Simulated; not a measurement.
# GdB2: geometry relaxation (part 1 of 2)

- system: GdB2 (slab, 12 atoms in the cell)
- method: DFT PBE+U, scalar-relativistic, plane waves, PAW, Ueff = 6 eV on Gd f, spin-polarised

It belongs to a series of runs on one base structure; here: (1 0 0) slab, atoms relaxed. Figures and captions count atoms from 1; the log counts them from 0 in places.

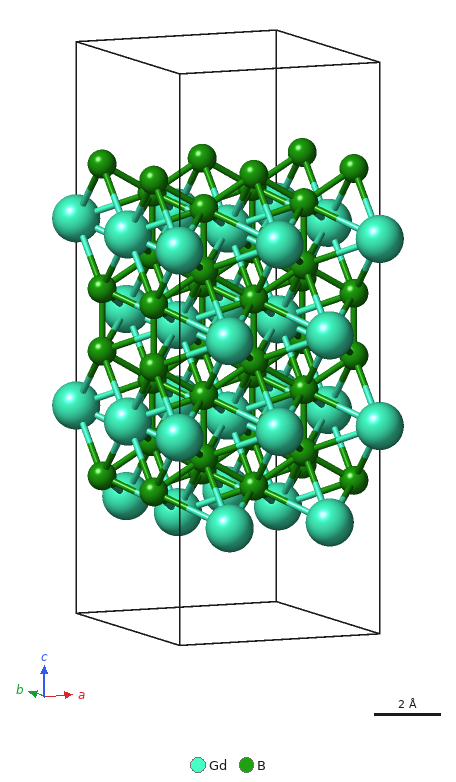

Figure 1. The starting structure (ball-and-stick view of the 2 × 2 repeat of the cell, with the vacuum cut short, seen slightly off an axis).

The input:
```yaml
crystal:
  lattice:
    - [3.3085613564, 0.0, 0.0]
    - [0.0, 3.9586318477, 0.0]
    - [0.0, 0.0, 25.5060933437]
  atoms:
    - { symbol: Gd, position: [0.5, 0.0, 0.2940473831], spin: 7.77 }
    - { symbol: B, position: [0.0, 0.5, 0.3314933134] }
    - { symbol: B, position: [0.5, 0.5, 0.3689392438] }
    - { symbol: Gd, position: [0.0, 0.0, 0.4063851741], spin: 7.77 }
    - { symbol: B, position: [0.5, 0.5, 0.4438311045] }
    - { symbol: B, position: [0.0, 0.5, 0.4812770348] }
    - { symbol: Gd, position: [0.5, 0.0, 0.5187229652], spin: 7.77 }
    - { symbol: B, position: [0.0, 0.5, 0.5561688955] }
    - { symbol: B, position: [0.5, 0.5, 0.5936148259] }
    - { symbol: Gd, position: [0.0, 0.0, 0.6310607562], spin: 7.77 }
    - { symbol: B, position: [0.5, 0.5, 0.6685066866] }
    - { symbol: B, position: [0.0, 0.5, 0.7059526169] }
basis:
  ecutwfc: 420
kpoints:
  mp_grid: { grid: [8, 7, 1] }
hamiltonian:
  xc: pbe
  hubbard: { sites: [{ species: Gd, l: f, u_eff: 6.0 }] }
scf:
  occupations: { method: gaussian, width: 0.1 }
  lower_state_search: "off"
output:
  forces: true
  eigenvalues: true
  populations: true
magnetization:
  spin_polarized: true
relax:
  adjacent_minimum: "off"
  f_tol: 0.02
  max_steps: 60
efield:
  axis: 3
  dipole_correction: true
  ramp_width: 0.04
checkpoint:
  read: start.run
  write: ck
  compress: false
  write_wavefunctions: false
  write_every: 100000
```

Machine: 4 threads of Arm Neoverse V2, 24 GiB of memory available, shared host.

Command:
```bash
dft run input.yaml --threads 4 --pin off --max-ram 10240MiB --backend cpu --events-out ev --progress --plain --runs-dir out
```

Output:
```
Gd: projections on atomic orbitals take those of the free atom [Kr 4d10] 4f7 5s2 5p6 5d1 6s2, of charge +0.00 (hamiltonian.pseudopotentials.projection_atoms); the dataset's partial waves leave at most 2.5e-4 of an orbital's norm unspanned inside its sphere
B: projections on atomic orbitals take those of the free atom [He] 2s2 2p1, of charge +0.00 (hamiltonian.pseudopotentials.projection_atoms); the dataset's partial waves leave at most 3.0e-9 of an orbital's norm unspanned inside its sphere
Engine: dft, aarch64-unknown-linux-gnu
Pseudopotentials: kind: paw
Pseudopotential: Gd, paw, valence charge 18, recommended cutoff 420 eV (normal), Gd.paw
Pseudopotential: B, paw, valence charge 3, recommended cutoff 420 eV (normal), B.paw
Functional definition: PBE
  parameter kappa = 0.804
  parameter beta = 0.06672455060314922
  exchange = pbe_x(kappa = kappa, mu = beta*pi^2/3)
  correlation = pbe_c(beta = beta)
Crystal: 12 atoms, lattice volume = 334.063 Å³
Basis set: ecut = 420 eV, 6591 PW (Γ), exchange–correlation on 48×54×360 points (8 copies of the dense FFT grid, shifted against one another)
Bands: 77, of which v1, the nominal top of the filled ones, is band 48 counted from 1 (47 counted from 0)
Symmetry: 4 space group operations
k-points: 20 of 56
Non-local potential: Gd, projectors of the file, l = 0: 3, l = 1: 2, l = 2: 2, l = 3: 3
Non-local potential: B, projectors of the file, l = 0: 2, l = 1: 2, l = 2: 1
PAW form: soft (Blöchl's): semilocal exchange-correlation on the pseudo side does not see the compensation charge
PAW one-centre angular grid: Gd, 590 points (default); XC on 64 Gauss nodes
PAW one-centre angular grid: B, 110 points (default); XC on 64 Gauss nodes
Initial density: read from a saved state, or passed on in memory by an earlier SCF of this step, an earlier step, the calling program or the single point that the run made first
Stability of the state it starts from, as read at its close in the collinear treatment: not read, because the mixer in use, unlike msr1, does not test its closes by its own steps (another_mixer); its run was given moments
Starting moments: Σ|m| = 31.08 μB on 4 of 12 sites; this step starts from the density that it was given
Initial wavefunctions: pseudopotential atomic-orbital guess
Functional: x = pbe(κ = 0.804, μ = 0.2195149727645171), c = pbe(β = 0.06672455060314922)
iter 1 solved again at ethr=5.04e-7 eV; its pass at ethr=3.10e-3 eV (dr2=4.84e-4 eV) is discarded
SCF iter   1: F=—  HF=-38576.611667 eV  |F-HF|=—  |Δ(HF+E_count)|=         —  Δρ=1.97e-6 (↑1.97e-6 ↓5.75e-7)  dr2=6.08e-8  dr2_m=2.68e-9  M=29.442 μB ∫|m|=29.993 μB  β_m=1.20  ethr=5.04e-7  p=-0.166 e·Å  D=-9.00e-2 V/Å  ΔV_dip=2.30 eV  dr2_dipole=4.51e-8  V_vac-E_F(+/−)=4.99/2.70 eV  ⟨swp⟩=5.2  Hψ=27832  notcnv=0
efield: sawtooth ramp at fractional position 0.9800 (placed from the atoms, in the widest stretch of the axis that holds none; the zero of the levels goes with the place), width 0.0400; the density the first Hamiltonian is built on has a dipole p = -0.166 e·Å; the dipole correction subtracts the counter field D = -9.00e-2 V/Å, which shifts the + side's vacuum level by +2.30 eV against the − side's; the planar-averaged density in the ramp window peaks in size at 6.8e-6 e/Å³
eigensolver tolerance schedule: the retry pair's looser diagonalisation over-reported the residual by 7950.27 of it (diagonalisation noise at an unbounded share of the residual, at the tolerance the schedule requests for it); recorded, not acted on — ethr = c·dr2/N_el stays at c = 1.0e-1
preconditioner: auto → none  [metal: Δε(μ)=0.032 eV  Ē_g=13.135 eV  σ=0.100 eV  W_gap=0.18  n_scr=60 (ndim 8)  ℏωp=19.1 eV  f_vac=0.470  D(μ)=4.73/eV (n_scr^D=14)]
SCF iter   2: F=—  HF=-38576.611809 eV  |F-HF|=—  |Δ(HF+E_count)|=   1.42e-4  Δρ=9.26e-6 (↑9.26e-6 ↓4.91e-6)  dr2=3.33e-5  dr2_m=3.52e-8  M=29.441 μB ∫|m|=29.993 μB  β_m=1.20  ethr=6.34e-11  p=-0.166 e·Å  D=-9.01e-2 V/Å  ΔV_dip=2.30 eV  dr2_dipole=2.70e-5  V_vac-E_F(+/−)=4.99/2.69 eV  ⟨swp⟩=16.0  Hψ=19923  notcnv=0  κ⁻¹=1.0e0(r=1)
SCF iter   3: F=-38576.611809 eV  HF=-38576.611809 eV  |F-HF|=4.02e-8  |Δ(HF+E_count)|=   6.50e-7  Δρ=1.52e-6 (↑1.52e-6 ↓8.08e-7)  dr2=4.27e-8  dr2_m=2.80e-9  M=29.442 μB ∫|m|=29.993 μB  ethr=6.34e-11  p=-0.166 e·Å  D=-9.00e-2 V/Å  ΔV_dip=2.30 eV  dr2_dipole=3.76e-9  V_vac-E_F(+/−)=4.99/2.70 eV  ⟨swp⟩=3.0  Hψ=10043  notcnv=0
SCF 1 converged in 3 iterations: F = -38576.611809 eV  dr2 = 4.27e-8
  greatest PAW one-centre occupation: 0.999 electrons in one spin orbital (limit 2), on the Gd atom at site 3 (counted from 0), in its partial waves of l = 0
relax step   1: F+E_penalty+E_count = -38576.61180877 eV  Δ(F+E_penalty+E_count) = +0.000e0 eV  max|allowed force component| = 4.006e0 eV/Å  Δτ_max = 0.0000 Å  (3 SCF iters, accepted)
Initial density: handed on by an earlier stage of this run
Initial wavefunctions: those handed on with the density
iter 1 solved again at ethr=5.11e-4 eV; its pass at ethr=3.10e-3 eV (dr2=4.90e-1 eV) is discarded
SCF iter   1: F=—  HF=-38576.607831 eV  |F-HF|=—  |Δ(HF+E_count)|=         —  Δρ=3.01e-2 (↑2.42e-2 ↓3.01e-2)  dr2=5.45e-1  dr2_m=2.22e0  M=29.427 μB ∫|m|=29.987 μB  β_m=1.20  ethr=5.11e-4  p=-0.166 e·Å  D=-9.00e-2 V/Å  ΔV_dip=2.30 eV  dr2_dipole=8.27e-2  V_vac-E_F(+/−)=4.97/2.68 eV  ⟨swp⟩=1.4  Hψ=12141  notcnv=0  defer=299
efield: sawtooth ramp at fractional position 0.9800 (handed on by an earlier solve), width 0.0400; the density the first Hamiltonian is built on has a dipole p = -0.166 e·Å; the dipole correction subtracts the counter field D = -9.00e-2 V/Å, which shifts the + side's vacuum level by +2.30 eV against the − side's; the planar-averaged density in the ramp window peaks in size at 6.8e-6 e/Å³
eigensolver tolerance schedule calibrated: the retry pair's looser diagonalisation under-reported the residual by θ = 0.10 (0.13/decade); ethr = c·dr2/N_el runs at the constant in force after the calibration composes with the one it found (an armed cap, an earlier calibration), c = 6.0e-2
preconditioner: auto → none  [metal: Δε(μ)=0.001 eV  Ē_g=13.181 eV  σ=0.100 eV  W_gap=0.00  n_scr=60 (ndim 8)  ℏωp=19.1 eV  f_vac=0.473  D(μ)=5.74/eV (n_scr^D=28)]
SCF iter   2: F=—  HF=-38579.341750 eV  |F-HF|=—  |Δ(HF+E_count)|=    2.73e0  Δρ=1.27e-2 (↑1.27e-2 ↓1.01e-2)  dr2=9.70e1  dr2_m=5.12e-2  M=29.181 μB ∫|m|=29.794 μB  β_m=1.20  ethr=3.43e-4  p=-0.332 e·Å  D=-1.80e-1 V/Å  ΔV_dip=4.59 eV  dr2_dipole=7.69e1  V_vac-E_F(+/−)=6.49/1.90 eV  ⟨swp⟩=4.5  Hψ=10237  notcnv=0  defer=332  κ⁻¹=1.0e0(r=1)
SCF iter   3: F=—  HF=-38577.899393 eV  |F-HF|=—  |Δ(HF+E_count)|=    1.44e0  Δρ=6.86e-3 (↑6.86e-3 ↓5.05e-3)  dr2=2.13e1  dr2_m=2.75e-2  M=29.223 μB ∫|m|=29.676 μB  β_m=1.20  ethr=3.43e-4  p=-0.071 e·Å  D=-3.85e-2 V/Å  ΔV_dip=0.98 eV  dr2_dipole=1.38e1  V_vac-E_F(+/−)=4.63/3.65 eV  ⟨swp⟩=4.2  Hψ=7302  notcnv=0  defer=359  κ⁻¹=7.0e-3(r=2)
SCF iter   4: F=—  HF=-38577.951595 eV  |F-HF|=—  |Δ(HF+E_count)|=   5.22e-2  Δρ=6.56e-3 (↑6.41e-3 ↓6.56e-3)  dr2=1.39e1  dr2_m=8.56e-3  M=29.619 μB ∫|m|=30.061 μB  β_m=1.20  ethr=3.43e-4  p=-0.121 e·Å  D=-6.56e-2 V/Å  ΔV_dip=1.67 eV  dr2_dipole=7.20e-2  V_vac-E_F(+/−)=4.23/2.56 eV  ⟨swp⟩=4.2  Hψ=7695  notcnv=0  defer=345  κ⁻¹=2.8e-3(r=3)
SCF iter   5: F=—  HF=-38577.496805 eV  |F-HF|=—  |Δ(HF+E_count)|=   4.55e-1  Δρ=2.62e-3 (↑2.62e-3 ↓2.15e-3)  dr2=7.12e-1  dr2_m=2.33e-3  M=29.137 μB ∫|m|=29.675 μB  β_m=1.20  ethr=3.43e-4  p=-0.114 e·Å  D=-6.18e-2 V/Å  ΔV_dip=1.58 eV  dr2_dipole=6.66e-5  V_vac-E_F(+/−)=4.94/3.37 eV  ⟨swp⟩=3.5  Hψ=6667  notcnv=0  defer=309  κ⁻¹=5.7e-4(r=4)
SCF iter   6: F=—  HF=-38577.458559 eV  |F-HF|=—  |Δ(HF+E_count)|=   3.82e-2  Δρ=1.90e-3 (↑1.90e-3 ↓1.54e-3)  dr2=1.17e-1  dr2_m=1.48e-3  M=29.159 μB ∫|m|=29.697 μB  β_m=1.20  ethr=3.43e-4  p=-0.134 e·Å  D=-7.25e-2 V/Å  ΔV_dip=1.85 eV  dr2_dipole=1.72e-3  V_vac-E_F(+/−)=4.91/3.06 eV  ⟨swp⟩=2.9  Hψ=4443  notcnv=0  defer=315  κ⁻¹=4.2e-5(r=5)
SCF iter   7: F=—  HF=-38577.455457 eV  |F-HF|=—  |Δ(HF+E_count)|=   3.10e-3  Δρ=1.30e-3 (↑1.30e-3 ↓1.13e-3)  dr2=4.10e-2  dr2_m=6.13e-4  M=29.163 μB ∫|m|=29.702 μB  β_m=1.20  ethr=7.36e-5  p=-0.134 e·Å  D=-7.27e-2 V/Å  ΔV_dip=1.86 eV  dr2_dipole=1.89e-3  V_vac-E_F(+/−)=4.82/2.96 eV  ⟨swp⟩=2.0  Hψ=3785  notcnv=0  defer=315  κ⁻¹=1.5e-5(r=6)
SCF iter   8: F=—  HF=-38577.454424 eV  |F-HF|=—  |Δ(HF+E_count)|=   1.03e-3  Δρ=8.39e-4 (↑8.39e-4 ↓6.89e-4)  dr2=5.30e-3  dr2_m=2.04e-4  M=29.161 μB ∫|m|=29.698 μB  β_m=1.20  ethr=2.58e-5  p=-0.142 e·Å  D=-7.71e-2 V/Å  ΔV_dip=1.97 eV  dr2_dipole=1.31e-4  V_vac-E_F(+/−)=4.82/2.85 eV  ⟨swp⟩=2.1  Hψ=3965  notcnv=0  defer=315  κ⁻¹=6.1e-6(r=7)
SCF iter   9: F=—  HF=-38577.454332 eV  |F-HF|=—  |Δ(HF+E_count)|=   9.23e-5  Δρ=2.99e-4 (↑2.75e-4 ↓2.99e-4)  dr2=1.46e-3  dr2_m=2.41e-5  M=29.157 μB ∫|m|=29.685 μB  β_m=1.20  ethr=3.34e-6  p=-0.144 e·Å  D=-7.81e-2 V/Å  ΔV_dip=1.99 eV  dr2_dipole=1.19e-4  V_vac-E_F(+/−)=4.79/2.79 eV  ⟨swp⟩=2.3  Hψ=4920  notcnv=0  defer=317  κ⁻¹=1.4e-6(r=8)
SCF iter  10: F=—  HF=-38577.454130 eV  |F-HF|=—  |Δ(HF+E_count)|=   2.02e-4  Δρ=1.29e-4 (↑1.07e-4 ↓1.29e-4)  dr2=9.82e-5  dr2_m=3.98e-6  M=29.148 μB ∫|m|=29.671 μB  β_m=1.20  ethr=9.21e-7  p=-0.145 e·Å  D=-7.85e-2 V/Å  ΔV_dip=2.00 eV  dr2_dipole=1.36e-5  V_vac-E_F(+/−)=4.80/2.80 eV  ⟨swp⟩=2.1  Hψ=4414  notcnv=0  defer=320  κ⁻¹=3.6e-7(r=8)
SCF iter  11: F=-38577.454039 eV  HF=-38577.454101 eV  |F-HF|=6.18e-5  |Δ(HF+E_count)|=   2.89e-5  Δρ=6.96e-5 (↑5.67e-5 ↓6.96e-5)  dr2=6.90e-5  dr2_m=1.41e-6  M=29.147 μB ∫|m|=29.668 μB  ethr=6.19e-8  p=-0.145 e·Å  D=-7.88e-2 V/Å  ΔV_dip=2.01 eV  dr2_dipole=1.22e-5  V_vac-E_F(+/−)=4.81/2.80 eV  ⟨swp⟩=18.1  Hψ=19557  notcnv=0
SCF 2 converged in 11 iterations: F = -38577.454039 eV  dr2 = 6.90e-5
relax step   2: F+E_penalty+E_count = -38577.45403922 eV  Δ(F+E_penalty+E_count) = -8.422e-1 eV  max|allowed force component| = 2.126e0 eV/Å  Δτ_max = 0.1949 Å  (11 SCF iters, dr2 threshold 1.00e-4 eV, accepted)
[... from here on the SCF iterations and repeated set-up lines of each step are left out, up to the last step ...]
SCF 3 converged in 12 iterations: F = -38577.743645 eV  dr2 = 2.03e-5
relax step   3: F+E_penalty+E_count = -38577.74364511 eV  Δ(F+E_penalty+E_count) = -2.896e-1 eV  max|allowed force component| = 4.548e-1 eV/Å  Δτ_max = 0.1947 Å  (12 SCF iters, dr2 threshold 1.00e-4 eV, accepted)
SCF 4 converged in 11 iterations: F = -38577.744860 eV  dr2 = 2.04e-6
relax step   4: F+E_penalty+E_count = -38577.74485968 eV  Δ(F+E_penalty+E_count) = -1.215e-3 eV  max|allowed force component| = 3.024e-1 eV/Å  Δτ_max = 0.0647 Å  (11 SCF iters, dr2 threshold 1.29e-5 eV, accepted)
SCF 5 converged in 12 iterations: F = -38577.760838 eV  dr2 = 2.67e-7
relax step   5: F+E_penalty+E_count = -38577.76083807 eV  Δ(F+E_penalty+E_count) = -1.598e-2 eV  max|allowed force component| = 1.436e-1 eV/Å  Δτ_max = 0.0625 Å  (12 SCF iters, dr2 threshold 5.72e-6 eV, accepted)
SCF 6 converged in 12 iterations: F = -38577.762439 eV  dr2 = 4.04e-8
relax step   6: F+E_penalty+E_count = -38577.76243898 eV  Δ(F+E_penalty+E_count) = -1.601e-3 eV  max|allowed force component| = 9.860e-3 eV/Å  Δτ_max = 0.0135 Å  (12 SCF iters, dr2 threshold 4.65e-6 eV, accepted)
iter 1 solved again at ethr=4.18e-11 eV; its pass at ethr=3.10e-3 eV (dr2=4.01e-8 eV) is discarded
SCF iter   1: F=—  HF=-38577.762439 eV  |F-HF|=—  |Δ(HF+E_count)|=         —  Δρ=2.39e-6 (↑2.39e-6 ↓2.30e-6)  dr2=4.03e-8  dr2_m=2.70e-10  M=29.149 μB ∫|m|=29.649 μB  β_m=1.20  ethr=4.18e-11  p=-0.149 e·Å  D=-8.06e-2 V/Å  ΔV_dip=2.05 eV  dr2_dipole=2.79e-9  V_vac-E_F(+/−)=4.95/2.89 eV  ⟨swp⟩=1.1  Hψ=7444  notcnv=0
efield: sawtooth ramp at fractional position 0.9800 (handed on by an earlier solve), width 0.0400; the density the first Hamiltonian is built on has a dipole p = -0.149 e·Å; the dipole correction subtracts the counter field D = -8.06e-2 V/Å, which shifts the + side's vacuum level by +2.05 eV against the − side's; the planar-averaged density in the ramp window peaks in size at 8.0e-6 e/Å³
preconditioner: auto → none  [metal: Δε(μ)=0.015 eV  Ē_g=13.217 eV  σ=0.100 eV  W_gap=0.08  n_scr=60 (ndim 8)  ℏωp=19.1 eV  f_vac=0.479  D(μ)=4.94/eV (n_scr^D=18)]
SCF iter   2: F=—  HF=-38577.762439 eV  |F-HF|=—  |Δ(HF+E_count)|=   7.19e-8  Δρ=2.42e-6 (↑2.42e-6 ↓2.12e-6)  dr2=1.78e-6  dr2_m=1.09e-9  M=29.149 μB ∫|m|=29.649 μB  β_m=1.20  ethr=4.18e-11  p=-0.149 e·Å  D=-8.06e-2 V/Å  ΔV_dip=2.06 eV  dr2_dipole=1.25e-6  V_vac-E_F(+/−)=4.95/2.89 eV  ⟨swp⟩=2.2  Hψ=3880  notcnv=0  κ⁻¹=1.0e0(r=1)
SCF iter   3: F=—  HF=-38577.762439 eV  |F-HF|=—  |Δ(HF+E_count)|=   3.14e-8  Δρ=1.83e-6 (↑1.81e-6 ↓1.83e-6)  dr2=1.96e-7  dr2_m=9.59e-11  M=29.149 μB ∫|m|=29.649 μB  β_m=1.20  ethr=4.18e-11  p=-0.149 e·Å  D=-8.06e-2 V/Å  ΔV_dip=2.05 eV  dr2_dipole=8.29e-8  V_vac-E_F(+/−)=4.95/2.89 eV  ⟨swp⟩=2.0  Hψ=3107  notcnv=0  κ⁻¹=8.6e-3(r=2)
SCF iter   4: F=-38577.762439 eV  HF=-38577.762439 eV  |F-HF|=1.18e-8  |Δ(HF+E_count)|=   1.58e-9  Δρ=1.69e-6 (↑1.69e-6 ↓1.62e-6)  dr2=5.94e-8  dr2_m=1.04e-10  M=29.149 μB ∫|m|=29.649 μB  ethr=4.18e-11  p=-0.149 e·Å  D=-8.06e-2 V/Å  ΔV_dip=2.05 eV  dr2_dipole=3.84e-10  V_vac-E_F(+/−)=4.95/2.89 eV  ⟨swp⟩=3.0  Hψ=8711  notcnv=0
SCF 7 converged in 4 iterations: F = -38577.762439 eV  dr2 = 5.94e-8
relax step   7: F+E_penalty+E_count = -38577.76243895 eV  Δ(F+E_penalty+E_count) = +2.697e-8 eV  max|allowed force component| = 9.868e-3 eV/Å  Δτ_max = 0.0000 Å  (4 SCF iters, accepted)
```

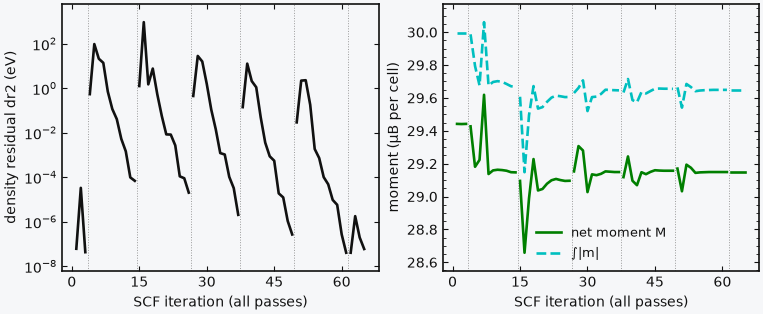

Figure 2. Convergence of the self-consistent field: density residual dr2 and magnetic moment against the SCF iteration. The dotted lines part the SCF passes of the relaxation: geometry steps, rejected trials and re-solves on a re-selected basis. The 7 passes take 3 to 12 iterations each, 65 in all. The net moment goes from 29.4 to 29.1 μB per cell.

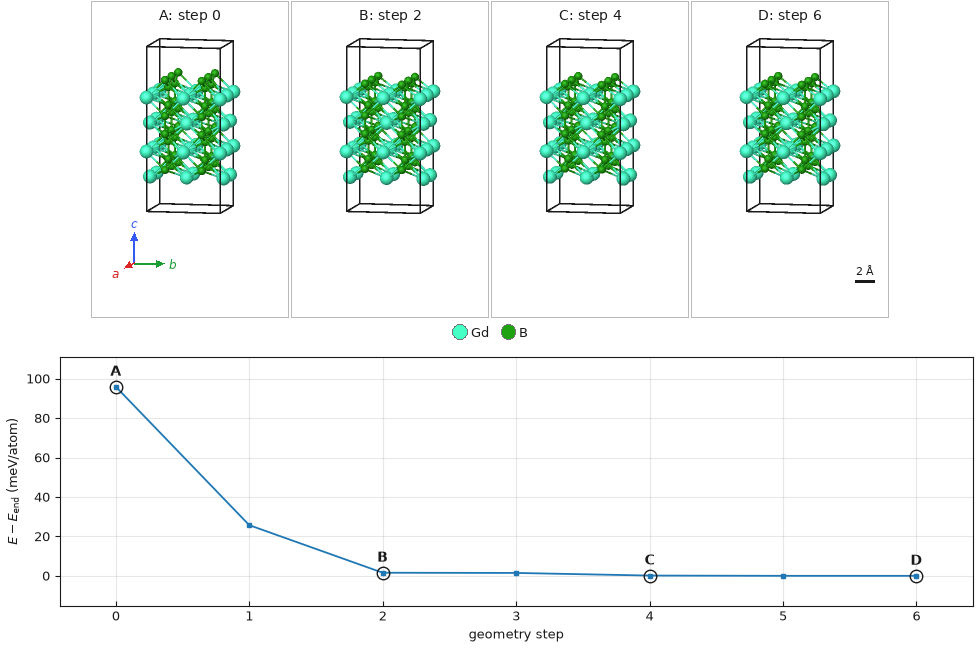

Figure 3. Frames of the relaxation (ball-and-stick view of the 2 × 2 repeat of the cell, with the vacuum cut short, seen slightly off an axis) above the curves, on which the letters mark them (the first geometry is step 0 here and step 1 in the log).

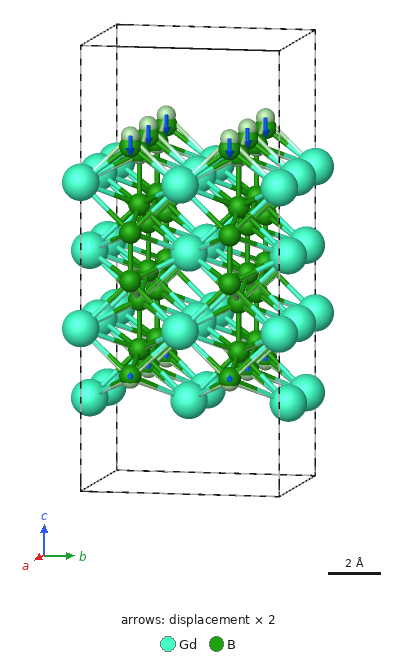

Figure 4. Start (faint) and end (solid) with the displacements as blue arrows, magnified 2 times (ball-and-stick view of the 2 × 2 repeat of the cell, with the vacuum cut short, seen slightly off an axis). The energy falls by 95.9 meV per atom in 6 geometry steps. Largest force component: 4 eV/Å at the start, 0.0099 eV/Å at the end. B12 moves most: 0.40 Å. By element the largest moves are B 0.40 Å, Gd 0.04 Å. The lattice vectors keep their values. Distances before and after: Gd10–B12 2.751 → 2.464 Å, B11–B12 1.910 → 1.715 Å, B9–B11 1.910 → 2.032 Å, B2–Gd4 2.751 → 2.671 Å. Among the angles that change: B11–B12–B11 120.0° → 149.3°, Gd10–B12–Gd10 92.0° → 106.9°, Gd10–B12–B11 69.7° → 80.9°. (Atoms are counted from 1 in the order of the input.)

```
SCF converged after 4 iterations
Stability not checked: this state was not tested for a lower state beside it, because the mixer in use, unlike msr1, does not test its closes by its own steps (another_mixer; see scf.mixing.algorithm and scf.lower_state_search)
Magnetization: 29.1486 μB (62.5743 up, 33.4257 down)
Absolute magnetization: 29.6488 μB (∫|ρ↑−ρ↓|, with the PAW one-centre terms)
Spin contamination: 0.0820 ħ² per cell (⟨S²⟩ above its minimum at these occupations)
Per-site moments (μB) at R_I (Å): [(7.138162422004022, 1.1505654952061575), (-0.05436210713666957, 0.7648330259546946), (-0.019081124482721867, 0.7648330259546946), (7.015718372068917, 1.1016190318868935), (-0.023969813874059553, 0.7854586665147925), (-0.02417836698236637, 0.7825755642011016), (7.028701149737414, 1.1197605693265031), (-0.012378993226275547, 0.7784646586117917), (-0.02109070309320698, 0.7784646586117917), (6.9624037040661975, 1.0162722510103395), (-0.013237815258194587, 0.7076183412371371), (0.025695627224771696, 0.7076183412371371)]
Free energy (F): -38577.762439 eV
Harris-Foulkes:  -38577.762439 eV  (|F-HF|=1.18e-8)
Internal energy: -38577.737718 eV  (E = F + TS)
E sigma→0 (E₀):  -38577.750079 eV
Entropy (-TS):   -0.024721 eV (-2.060 meV/atom)
```

The PBE+U relaxation behind this (12 atoms in its input) took 4 min of wall time on 4 threads of Arm Neoverse V2. The machine was shared with other jobs. The program was a development build.
